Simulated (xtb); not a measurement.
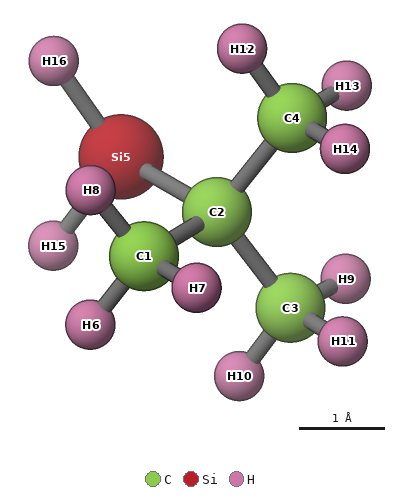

**Figure 1.** The starting structure (ball-and-stick view, seen at a tilt; atoms are numbered from 1 in the order of the input). Bond lengths as drawn: C–C 1.53 Å, C–H 1.09 Å, C–Si 1.91 Å and H–Si 1.46 Å.

**Geometry relaxation of C$_{4}$H$_{11}$Si (part 1 of 3)**

C$_{4}$H$_{11}$Si, multiplicity 2, computed with GFN2-xTB (xtb 6.7.1).

The geometry comes from this level: GFN2-xTB.

**The program's output**
```
* xtb version 6.7.1
   ID    Z sym.   atoms
    1    6 C      1-4
    2   14 Si     5
    3    1 H      6-16

           -------------------------------------------------
          |                Calculation Setup                |
           -------------------------------------------------

          program call               : xtb mol.xyz --uhf 1 --ohess vtight --gfn2
          coordinate file            : mol.xyz
          omp threads                :                     1

           -------------------------------------------------
          |                 G F N 2 - x T B                 |
           -------------------------------------------------

      * Hamiltonian:
        H0-scaling (s, p, d)           1.850000    2.230000    2.230000
        zeta-weighting                 0.500000
      * Dispersion:
        s8                             2.700000
        a1                             0.520000
        a2                             5.000000
        s9                             5.000000
      * Repulsion:
        kExp                           1.500000    1.000000
        rExp                           1.000000
      * Coulomb:
        alpha                          2.000000
        third order                    shell-resolved
        anisotropic                    true
        a3                             3.000000
        a5                             4.000000
        cn-shift                       1.200000
        cn-exp                         4.000000
        max-rad                        5.000000

          ...................................................
          :                      SETUP                      :
          :.................................................:
          :  # basis functions                  37          :
          :  # atomic orbitals                  36          :
          :  # shells                           22          :
          :  # electrons                        31          :
          :  max. iterations                   250          :
          :  Hamiltonian                  GFN2-xTB          :
          :  restarted?                      false          :
          :  GBSA solvation                  false          :
          :  PC potential                    false          :
          :  electronic temp.          300.0000000     K    :
          :  accuracy                    1.0000000          :
          :  -> integral cutoff          0.2500000E+02      :
          :  -> integral neglect         0.1000000E-07      :
          :  -> SCF convergence          0.1000000E-05 Eh   :
          :  -> wf. convergence          0.1000000E-03 e    :
          :  Broyden damping             0.4000000          :
          :  net charge                          0          :
          :  unpaired electrons                  1          :
          ...................................................

 iter      E             dE          RMSdq      gap      omega  full diag
   1    -16.0168840 -0.160169E+02  0.340E+00    3.23       0.0  T
   2    -16.0605464 -0.436624E-01  0.243E+00    3.05       1.0  T
   3    -16.0616141 -0.106766E-02  0.131E+00    3.07       1.0  T
   4    -16.0613175  0.296592E-03  0.653E-01    3.09       1.0  T
   5    -16.0621269 -0.809372E-03  0.251E-01    3.11       1.0  T
   6    -16.0621278 -0.880079E-06  0.498E-02    3.11       1.0  T
   7    -16.0621355 -0.772742E-05  0.246E-02    3.11       1.0  T
   8    -16.0621358 -0.356735E-06  0.287E-03    3.11       8.7  T
   9    -16.0621359 -0.490844E-08  0.193E-03    3.11      12.9  T
  10    -16.0621359 -0.221348E-08  0.558E-04    3.11      44.8  T
  11    -16.0621359 -0.165620E-09  0.173E-04    3.11     144.9  T

   *** convergence criteria satisfied after 11 iterations ***

         #    Occupation            Energy/Eh            Energy/eV
      -------------------------------------------------------------
         1        2.0000           -0.6947773             -18.9059
       ...           ...                  ...                  ...
        10        2.0000           -0.4587823             -12.4841
        11        2.0000           -0.4472580             -12.1705
        12        2.0000           -0.4270158             -11.6197
        13        2.0000           -0.4259565             -11.5909
        14        2.0000           -0.4215472             -11.4709
        15        2.0000           -0.3797630             -10.3339
        16        1.0000           -0.2759460              -7.5089 (HOMO)
        17                         -0.1617569              -4.4016 (LUMO)
        18                         -0.1542452              -4.1972
        19                         -0.1200796              -3.2675
        20                         -0.0703583              -1.9145
        21                         -0.0605739              -1.6483
       ...                                ...                  ...
        36                          0.7374696              20.0676
      -------------------------------------------------------------
                  HL-Gap            0.1141892 Eh            3.1072 eV
             Fermi-level           -0.2733530 Eh           -7.4383 eV

 SCC (total)                   0 d,  0 h,  0 min,  0.006 sec
 SCC setup                      ...        0 min,  0.000 sec (  1.174%)
 Dispersion                     ...        0 min,  0.000 sec (  0.938%)
 classical contributions        ...        0 min,  0.000 sec (  0.290%)
 integral evaluation            ...        0 min,  0.001 sec ( 17.578%)
 iterations                     ...        0 min,  0.003 sec ( 45.069%)
 molecular gradient             ...        0 min,  0.002 sec ( 33.434%)
 printout                       ...        0 min,  0.000 sec (  1.398%)

         :::::::::::::::::::::::::::::::::::::::::::::::::::::
         ::                     SUMMARY                     ::
         :::::::::::::::::::::::::::::::::::::::::::::::::::::
         :: total energy             -15.838823905658 Eh    ::
         :: gradient norm              0.000553392538 Eh/a0 ::
         :: HOMO-LUMO gap              3.107245063348 eV    ::
         ::.................................................::
         :: SCC energy               -16.062107119756 Eh    ::
         :: -> isotropic ES            0.010147367275 Eh    ::
         :: -> anisotropic ES          0.004597894213 Eh    ::
         :: -> anisotropic XC          0.008943444828 Eh    ::
         :: -> dispersion             -0.010963859371 Eh    ::
         :: repulsion energy           0.223283214099 Eh    ::
         :: add. restraining           0.000000000000 Eh    ::
         :: total charge               0.000000000000 e     ::
         :::::::::::::::::::::::::::::::::::::::::::::::::::::

      -----------------------------------------------------------
     |                   =====================                   |
     |                        A N C O P T                        |
     |                   =====================                   |
     |               Approximate Normal Coordinate               |
     |                Rational Function Optimizer                |
      -----------------------------------------------------------
      -----------------------------------------------------------
     |                   =====================                   |
     |                        A N C O P T                        |
     |                   =====================                   |
     |               Approximate Normal Coordinate               |
     |                Rational Function Optimizer                |
      -----------------------------------------------------------

          ...................................................
          :                      SETUP                      :
          :.................................................:
          :   optimization level         verytight          :
          :   max. optcycles                   320          :
          :   ANC micro-cycles                  20          :
          :   degrees of freedom                42          :
          :.................................................:
          :   RF solver                   davidson          :
          :   write xtbopt.log                true          :
          :   linear?                        false          :
          :   energy convergence         0.1000000E-06 Eh   :
          :   grad. convergence          0.2000000E-03 Eh/α :
          :   maxmium RF displ.          1.0000000          :
          :   Hlow (freq-cutoff)         0.1000000E-01      :
          :   Hmax (freq-cutoff)         5.0000000          :
          :   S6 in model hess.         20.0000000          :
          ...................................................

generating ANC from exact Hessian ...
Using Lindh-Hessian (1995)
 Shifting diagonal of input Hessian by    8.4077730203206691E-003
 Lowest  eigenvalues of input Hessian
    0.000000    0.000000    0.000000    0.000000    0.000000    0.000000
    0.010000    0.012545    0.013125    0.016372    0.016811    0.016814
    0.018988    0.019593    0.021167    0.028418    0.030346    0.038569
 Highest eigenvalues
    1.105234    1.125102    1.126510    1.145258    1.224397    1.231392

........................................................................
.............................. CYCLE    1 ..............................
........................................................................

 iter      E             dE          RMSdq      gap      omega  full diag
   1    -16.0621359 -0.160621E+02  0.555E-05    3.11       0.0  T
   2    -16.0621359 -0.827782E-12  0.336E-05    3.11     743.6  T
   3    -16.0621359  0.298428E-12  0.141E-05    3.11    1772.2  T
     SCC iter.                  ...        0 min,  0.001 sec
     gradient                   ...        0 min,  0.002 sec
 * total energy  :   -15.8388239 Eh     change       -0.3414868E-10 Eh
   gradient norm :     0.0005534 Eh/α   predicted     0.0000000E+00 (-100.00%)
   displ. norm   :     0.0077940 α      lambda       -0.1013959E-05
   maximum displ.:     0.0052513 α      in ANC's #4, #1, #5, ...

........................................................................
.............................. CYCLE    2 ..............................
........................................................................

 iter      E             dE          RMSdq      gap      omega  full diag
   1    -16.0622287 -0.160622E+02  0.695E-03    3.11       0.0  T
   2    -16.0622287 -0.940513E-08  0.438E-03    3.11       5.7  T
   3    -16.0622287  0.237522E-08  0.112E-03    3.11      22.3  T
   4    -16.0622287 -0.462880E-08  0.536E-04    3.11      46.7  T
   5    -16.0622287 -0.210029E-09  0.235E-04    3.11     106.5  T
     SCC iter.                  ...        0 min,  0.001 sec
     gradient                   ...        0 min,  0.002 sec
 * total energy  :   -15.8388246 Eh     change       -0.7414344E-06 Eh
   gradient norm :     0.0002135 Eh/α   predicted    -0.5070689E-06 ( -31.61%)
   displ. norm   :     0.0085942 α      lambda       -0.4473487E-06
   maximum displ.:     0.0066788 α      in ANC's #4, #1, #5, ...

........................................................................
.............................. CYCLE    3 ..............................
........................................................................

 iter      E             dE          RMSdq      gap      omega  full diag
   1    -16.0622603 -0.160623E+02  0.325E-03    3.11       0.0  T
   2    -16.0622603 -0.122622E-08  0.207E-03    3.11      12.1  T
   3    -16.0622603 -0.293163E-09  0.410E-04    3.11      61.0  T
   4    -16.0622603 -0.495568E-10  0.225E-04    3.11     110.9  T
     SCC iter.                  ...        0 min,  0.001 sec
     gradient                   ...        0 min,  0.002 sec
 * total energy  :   -15.8388251 Eh     change       -0.4623889E-06 Eh
   gradient norm :     0.0001892 Eh/α   predicted    -0.2226226E-06 ( -51.85%)
   displ. norm   :     0.0112224 α      lambda       -0.3446585E-06
   maximum displ.:     0.0089096 α      in ANC's #4, #1, #5, ...

........................................................................
.............................. CYCLE    4 ..............................
........................................................................

 iter      E             dE          RMSdq      gap      omega  full diag
   1    -16.0622261 -0.160622E+02  0.377E-03    3.11       0.0  T
   2    -16.0622261 -0.123935E-08  0.241E-03    3.11      10.4  T
   3    -16.0622261 -0.172520E-09  0.419E-04    3.11      59.7  T
   4    -16.0622261 -0.240700E-09  0.260E-04    3.11      96.3  T
     SCC iter.                  ...        0 min,  0.001 sec
     gradient                   ...        0 min,  0.002 sec
 * total energy  :   -15.8388255 Eh     change       -0.3668928E-06 Eh
   gradient norm :     0.0001683 Eh/α   predicted    -0.1721271E-06 ( -53.09%)
   displ. norm   :     0.0077407 α      lambda       -0.1546421E-06
   maximum displ.:     0.0059355 α      in ANC's #4, #1, #5, ...

........................................................................
.............................. CYCLE    5 ..............................
........................................................................

 iter      E             dE          RMSdq      gap      omega  full diag
   1    -16.0622119 -0.160622E+02  0.328E-03    3.11       0.0  T
   2    -16.0622120 -0.138146E-08  0.214E-03    3.11      11.7  T
   3    -16.0622119  0.370779E-09  0.491E-04    3.11      50.9  T
   4    -16.0622120 -0.849308E-09  0.241E-04    3.11     103.8  T
     SCC iter.                  ...        0 min,  0.001 sec
     gradient                   ...        0 min,  0.002 sec
 * total energy  :   -15.8388256 Eh     change       -0.1406882E-06 Eh
   gradient norm :     0.0000702 Eh/α   predicted    -0.7596141E-07 ( -46.01%)
   displ. norm   :     0.0045235 α      lambda       -0.5565031E-07
   maximum displ.:     0.0033901 α      in ANC's #4, #1, #5, ...

........................................................................
.............................. CYCLE    6 ..............................
........................................................................

 iter      E             dE          RMSdq      gap      omega  full diag
   1    -16.0622192 -0.160622E+02  0.244E-03    3.11       0.0  T
   2    -16.0622192 -0.645347E-09  0.159E-03    3.11      15.7  T
   3    -16.0622192 -0.412257E-10  0.331E-04    3.11      75.6  T
   4    -16.0622192 -0.195428E-09  0.178E-04    3.11     140.4  T
     SCC iter.                  ...        0 min,  0.001 sec
     gradient                   ...        0 min,  0.002 sec
 * total energy  :   -15.8388256 Eh     change       -0.3111674E-07 Eh
   gradient norm :     0.0000435 Eh/α   predicted    -0.2753025E-07 ( -11.53%)
   displ. norm   :     0.0012008 α      lambda       -0.1729933E-07
   maximum displ.:     0.0007359 α      in ANC's #4, #1, #12, ...

   *** GEOMETRY OPTIMIZATION CONVERGED AFTER 6 ITERATIONS ***

------------------------------------------------------------------------
 total energy gain   :        -0.0000017 Eh       -0.0011 kcal/mol
 total RMSD          :         0.0095014 a0        0.0050 Å
 total power (kW/mol):        -0.0007625 (step)   -0.1687 (real)
```

Time and hardware: the xtb run behind this (16 atoms in its input) took 0.45 s (wall time) on one thread of Intel Xeon 6975P-C (Granite Rapids). Command: `xtb mol.xyz --uhf 1 --ohess vtight --gfn2 > xtb.out 2> xtb.err`. The host was shared with other jobs, which can slow a run.
